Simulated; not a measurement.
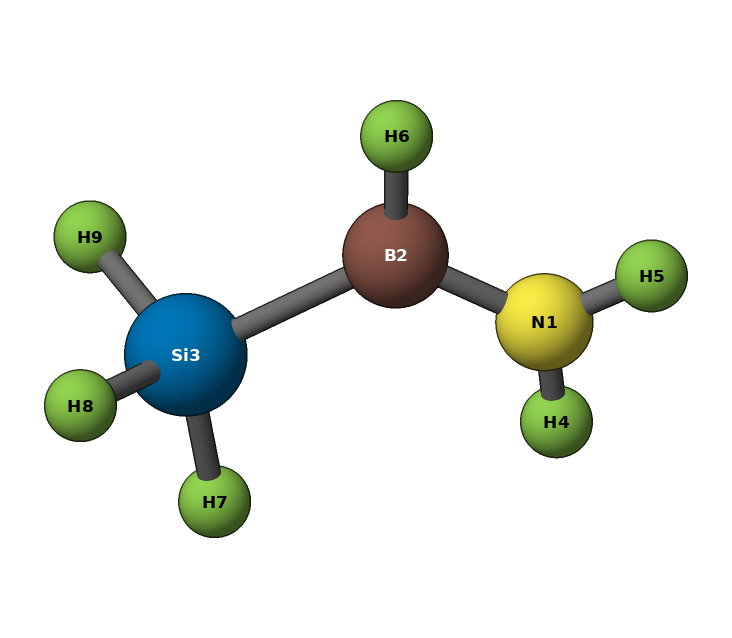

The questions are on Mulliken charges. The geometry was computed by an optimisation with PBE0-D4/def2-TZVP. No frequency run is at hand to confirm it as a minimum. Method: RKS PBE0-D4/def2-TZVP.

Which atom carries the highest charge (most positive or least negative)?

Answer. H4 (0.25 e).

And the lowest?

Answer. N1 (−0.42 e).

Give the Mulliken charges atom by atom.

```json
{"atom": "N1", "value (e)": "−0.42"}
{"atom": "B2", "value (e)": "0.03"}
{"atom": "Si3", "value (e)": "−0.01"}
{"atom": "H4", "value (e)": "0.25"}
{"atom": "H5", "value (e)": "0.24"}
{"atom": "H6", "value (e)": "0.01"}
{"atom": "H7", "value (e)": "−0.04"}
{"atom": "H8", "value (e)": "−0.03"}
{"atom": "H9", "value (e)": "−0.03"}
```

Mulliken values depend strongly on the basis set and can even reverse the polarity of a bond.

The PBE0-D4/def2-TZVP relaxation behind this (9 atoms in its input) took 25 s on 2 threads of Arm Neoverse V1. Launch command: `dft run in.yaml --threads 2 --pin off --events-out ev --progress --plain --max-ram 4352MiB`. The host was shared with other jobs. The program was a development build.
